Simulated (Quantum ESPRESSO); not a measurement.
# How bonds meet in 67P₂O₅–33MgO (mol %) glass

A 67P₂O₅–33MgO (mol %) glass at 2.32 g/cm³. The cell comes from a melt at 4000 K, run with the pair potential of Pedone and co-workers (2006) and cooled to 300 K at 25 K/ps; the structure is a snapshot at 300 K.

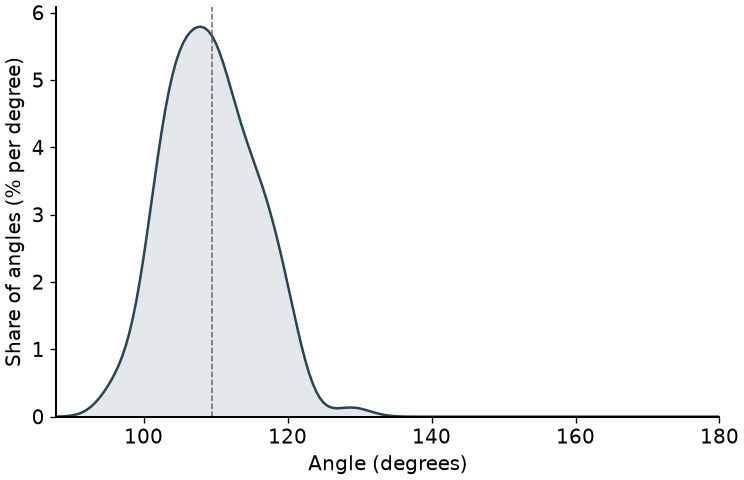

The O–P–O angles average 109.4° with a standard deviation of 6.1°; every P atom has four neighbours, and a regular tetrahedron has 109.5° (dashed). The curve is smoothed by 2.5°.

Values given without a source come from calculations.

The run (Quantum ESPRESSO's pw.x, SCF, PBE, MgP4O11, 80 atoms, k-mesh 1×1×1) took 4.8 min on 2 MPI ranks of Arm Neoverse V1, shared host.

[This study's Quantum ESPRESSO runs used version 7.5.]
